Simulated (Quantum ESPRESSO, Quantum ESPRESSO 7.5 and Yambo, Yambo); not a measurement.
**Excitons of GeH (chair-type functionalised monolayer): kernels and approximations**

Aim: the absorption spectrum of GeH (chair-type functionalised monolayer) with electron-hole interaction, and what each part of the kernel does.

Calculated with Quantum ESPRESSO 7.5 and Yambo 5.3.0; PBE and many-body steps on it, plane waves.

### Step 1. The structure

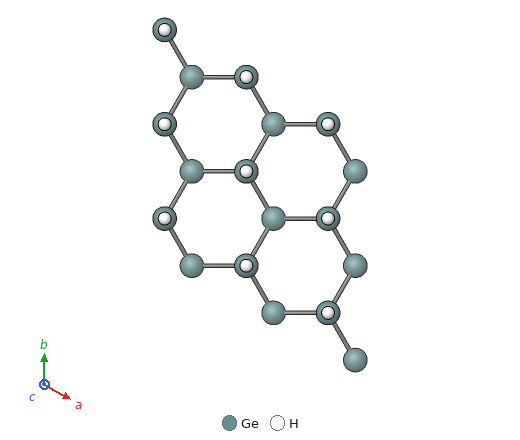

The cell as given, from above (germanium teal, hydrogen white). 3×3×1 cells are drawn.

The cell holds 4 atoms: 2 Ge and 2 H. Its edges and angles: a = 4.071 Å, b = 4.071 Å, c = 17.000 Å, α = 90.0°, β = 90.0°, γ = 120.0°. Vacuum lies along c.

The structure was relaxed with PBE. The runs that relaxed it are not among those shown.

### Step 2. Empty states on the mesh, 6×6×1 mesh, 92 bands

This step: Quantum ESPRESSO 7.5; DFT, PBE, plane waves, norm-conserving pseudopotentials.

The sums over transitions need many empty states on a uniform mesh; this step solves for them.

pw.in

```
&control
  calculation = 'nscf'
  prefix = 'x'
  outdir = 'o'
  pseudo_dir = 'pseudo'
/
&system
  ibrav = 0
  nat = 4
  ntyp = 2
  ecutwfc = 116.0
  nbnd = 92
  force_symmorphic = .true.
/
&electrons
  conv_thr = 1e-9
  electron_maxstep = 80
  diago_full_acc = .true.
  diago_thr_init = 5e-6
/
ATOMIC_SPECIES
  Ge 72.63 Ge.upf
  H 1.008 H.upf
CELL_PARAMETERS angstrom
  4.0708848537 0.0000000001 0.0000000000
  -2.0354424269 3.5254896992 0.0000000000
  0.0000000000 0.0000000000 17.0000000000
ATOMIC_POSITIONS crystal
  Ge 0.3333333333 0.6666666667 0.5216105840
  Ge 0.6666666667 0.3333333333 0.4783894160
  H 0.3333333333 0.6666666667 0.6128565588
  H 0.6666666667 0.3333333333 0.3871434412
K_POINTS automatic
  6 6 1 0 0 0
```

Command:

```
OMP_NUM_THREADS=1 mpirun -n 8 pw.x -nk 4 -in pw.in > pw.out
```

The program printed:

```text
Program PWSCF v.7.5 starts

     This program is part of the open-source Quantum ESPRESSO suite
     for quantum simulation of materials; please cite
         "P. Giannozzi et al., J. Phys.:Condens. Matter 21 395502 (2009);
         "P. Giannozzi et al., J. Phys.:Condens. Matter 29 465901 (2017);
         "P. Giannozzi et al., J. Chem. Phys. 152 154105 (2020);
     in publications or presentations arising from this work. More details at

     Atomic positions and unit cell read from directory:
     o/x.save/

     Message from routine setup:
[...]
-165.0921-165.0911-112.2402-112.2383-112.2327-112.2306-112.1930-112.1927
[...]
20.2642  20.3884  20.7876  21.0256  21.2860  21.4056  21.4343  21.9127
    22.0525  22.2533  22.3111  22.4107  22.6276  22.6701  23.5140  23.7287
    23.8135  24.2506  24.5446  24.9983

          k = 0.0000-0.5774 0.0000 ( 34740 PWs)   bands (ev):

     [... further k-points ...]

     highest occupied, lowest unoccupied level (ev):    -2.0911   -1.0819

     XML data file, pseudopotentials, collected wavefunctions

=------------------------------------------------------------------------------=
   JOB DONE.
=------------------------------------------------------------------------------=
```

Wall time 34 s (8 MPI ranks of Arm Neoverse V2, shared host); peak memory 1.7 GiB.

Numbers from this step:

| Item | Value |
| --- | --- |
| gap | 1.009 eV |
| k of the valence top | 0, 0, 0 |
| k of the conduction bottom | 0, 0, 0 |
| least direct gap | 1.009 eV |
| k points computed | 7 |
| lowest point of the top converged band, above the valence top | 25.96 eV |

On this mesh the gap is 1.009 eV.

The density comes from a self-consistent run that is not shown.

### Step 3. Conversion and set-up

This step: Yambo 5.3.0; conversion and set-up on PBE, plane waves, norm-conserving pseudopotentials.

The states are converted to the many-body program's format and the q mesh is built.

Command:

```
(cd o/x.save; p2y > p2y.log; mv SAVE ../..); yambo > setup.log
```

The program printed:

```text
 Yambo, version 5.3.0

 [02] CORE Variables Setup
 =========================

  [02.01] Unit cells
  ==================

  Cell kind             :  HCP
  Atoms in the cell     :  Ge  H
  number of Ge atoms    :  2
  number of H  atoms    :  2

  List of atomic masses
  Mass of Ge    :  72.63000
  Mass of H     :  1.008000

  List of atomic coordinates    : [cc]
  Ge1       : -0.44763E-09   4.4415       16.757      order 1
  Ge2       :   3.84643   2.22074  15.36842  order 2
  H1       : -0.44763E-09   4.4415       19.688      order 3
[...]
BZ  Q-points                                      :   36

 K/Q-points units:
 rlu = crystal or reduced units; cc = cartesian coordinates; iku = interal k-units

 Q [1]          [rlu]:  0.000000  0.000000  0.000000
 Q [2]          [rlu]: -0.10271E-16  0.16667       0.0000
 Q [3]          [rlu]: -0.20543E-16  0.33333       0.0000
 Q [4]          [rlu]:  0.30814E-16 -0.50000       0.0000
 Q [5]          [rlu]:  0.166667  0.166667  0.000000
 Q [6]          [rlu]:  0.166667  0.333333  0.000000
 Q [7]          [rlu]:  0.333333  0.333333  0.000000

  [03.01] X indexes
  =================

   [03.01.01] Sigma indexes
   ========================

 [06] Game Over & Game summary
```

### Step 4. Screening and self-energy, 6×6×1 mesh, 92 bands, screening to 88.4 eV

G0W0 replaces the xc potential by the self-energy, built once from these orbitals. Only a window of levels is corrected, while the sums run over the empty bands that the input names.

This step: G0W0 on PBE, plane waves, norm-conserving pseudopotentials.

gw1.in

```
HF_and_locXC
gw0
dyson
ppa
em1d
rim_cut
rim_w
RandQpts= 3000000
RandGvec= 100 RL
CUTGeo= "slab z"
RandGvecW= 9 RL
EXXRLvcs= 116 Ry
VXCRLvcs= 464 Ry
Chimod= "HARTREE"
% BndsRnXp
 1 | 92 |
%
NGsBlkXp= 6.5 Ry
% LongDrXp
 1 | 1 | 0 |
%
% GbndRnge
 1 | 92 |
%
DysSolver= "n"
ExtendOut
PPAPntXp= 27.21138 eV
% QPkrange
 1 | 1 | 22 | 25 |
%
```

Command:

```
OMP_NUM_THREADS=2 mpirun -n 4 yambo -F gw1.in -J gw1 -C gw1 > gw1.log
```

The program printed:

```text
 Yambo, version 5.3.0

 [02] CORE Variables Setup
 =========================

  [... cell, symmetries and grids as in the set-up ...]

  [02.05] Energies & Occupations
  ==============================

  [X] === General ===
  [X] Electronic Temperature                        :  0.000000  0.000000 [eV K]
  [X] Bosonic    Temperature                        :  0.000000  0.000000 [eV K]
  [X] Finite Temperature mode                       : no
  [X] El. density                                   :  0.18854E+24 [cm-3]
[...]
Sc bands terminator                              : no
  Sx RL components                                 :   34749

  QP @ state[ 1 ] K range                          :  1  1
  QP @ state[ 1 ] b range                          :  22  25
  GF energies kind                                 : Perdew, Burke & Ernzerhof(X)+Perdew, Burke & Ernzerhof(C)
  GF WF`s kind                                     : Perdew, Burke & Ernzerhof(X)+Perdew, Burke & Ernzerhof(C)
  Xs energies kind                                 : Perdew, Burke & Ernzerhof(X)+Perdew, Burke & Ernzerhof(C)
  Xs WF`s kind                                     : Perdew, Burke & Ernzerhof(X)+Perdew, Burke & Ernzerhof(C)

 [14] Game Over & Game summary
```

Numbers from this step:

* G0W0 gap on the points computed: 2.126 eV
* starting gap on the mesh: 1.009 eV
* k of the valence top: 0, 0, 0
* k of the conduction bottom: 0, 0, 0
* least direct G0W0 gap on the computed points: 2.126 eV

The gap on the mesh goes from 1.01 eV to 2.13 eV, a correction of +1.12 eV.

The gap opens by 1.117 eV; the next steps shift the empty bands rigidly by 1.117 eV.

### Step 5. Empty states on the mesh, 6×6×1 mesh, 52 bands

This step: Quantum ESPRESSO 7.5; DFT, PBE, plane waves, norm-conserving pseudopotentials.

Edit pw.in of step 2 so:

```diff
@@ -11,3 +11,3 @@
   ecutwfc = 116.0
-  nbnd = 92
+  nbnd = 52
   force_symmorphic = .true.
```

Command:

```
OMP_NUM_THREADS=1 mpirun -n 8 pw.x -nk 4 -in pw.in > pw.out
```

The program printed:

```text
[banner, memory and clock lines left out]
Program PWSCF v.7.5 starts

     Atomic positions and unit cell read from directory:
     o/x.save/

     Message from routine setup:
     using ibrav=0 with symmetry is DISCOURAGED, use correct ibrav instead

     bravais-lattice index     =            0
     lattice parameter (alat)  =       7.6929  a.u.
     unit-cell volume          =    1646.4699 (a.u.)^3
     number of atoms/cell      =            4
     number of atomic types    =            2
     number of electrons       =        46.00
[...]
13.0685  13.2165  13.3070  13.4410

          k =-0.0000 0.3849 0.0000 ( 34745 PWs)   bands (ev):

  -165.0921-165.0911-112.2402-112.2383-112.2327-112.2306-112.1930-112.1927
[...]
6.6607   7.3185   7.6047   7.7483   8.4162   8.8259   9.1534   9.5629
     9.6277  10.3631  11.0334  11.4812  11.7001  12.0099  12.1654  12.4941
    12.7561  13.0935  13.2484  13.6210

          k = 0.0000-0.5774 0.0000 ( 34740 PWs)   bands (ev):

     [... further k-points ...]

     highest occupied, lowest unoccupied level (ev):    -2.0911   -1.0819

     XML data file, pseudopotentials, collected wavefunctions
```

Elapsed: 17 s, on 8 MPI ranks; peak memory 1.3 GiB; 2.1 min of CPU time.

This step gave:

- gap: 1.009 eV
- k of the valence top: 0, 0, 0
- k of the conduction bottom: 0, 0, 0
- least direct gap: 1.009 eV
- k points computed: 7
- lowest point of the top converged band, above the valence top: 15.19 eV

On this mesh the gap is 1.009 eV.

### Step 6. Conversion and set-up

This step: Yambo 5.3.0; conversion and set-up on PBE, plane waves, norm-conserving pseudopotentials.

Command:

```
(cd o/x.save; p2y > p2y.log; mv SAVE ../..); yambo > setup.log
```

The program printed:

```text
 Yambo, version 5.3.0

 [02] CORE Variables Setup
 =========================

  [02.01] Unit cells
  ==================

  Cell kind             :  HCP
  Atoms in the cell     :  Ge  H
  number of Ge atoms    :  2
  number of H  atoms    :  2

  List of atomic masses
  Mass of Ge    :  72.63000
  Mass of H     :  1.008000

  List of atomic coordinates    : [cc]
  Ge1       : -0.44763E-09   4.4415       16.757      order 1
  Ge2       :   3.84643   2.22074  15.36842  order 2
  H1       : -0.44763E-09   4.4415       19.688      order 3
[...]
BZ  Q-points                                      :   36

 K/Q-points units:
 rlu = crystal or reduced units; cc = cartesian coordinates; iku = interal k-units

 Q [1]          [rlu]:  0.000000  0.000000  0.000000
 Q [2]          [rlu]: -0.10271E-16  0.16667       0.0000
 Q [3]          [rlu]: -0.20543E-16  0.33333       0.0000
 Q [4]          [rlu]:  0.30814E-16 -0.50000       0.0000
 Q [5]          [rlu]:  0.166667  0.166667  0.000000
 Q [6]          [rlu]:  0.166667  0.333333  0.000000
 Q [7]          [rlu]:  0.333333  0.333333  0.000000

  [03.01] X indexes
  =================

   [03.01.01] Sigma indexes
   ========================

 [06] Game Over & Game summary
```

(Part 1 of 5 ends here.)

[Paths, hosts, dates, memory and timing lines, banners, echoed tables and standing remarks are left out of the program output.]

[Logs are printed without paths, hosts, clocks, repeated set-up lines and the standing remarks that a program may print on its own settings, such as how far it seeks lower states.]

[Runs of the session that timed out or met a known fault of the program may be left out.]

[Hosts, paths, dates, database ids (printed as entryN), source tags and the programs' standing remarks are cut or masked in the printed files.]
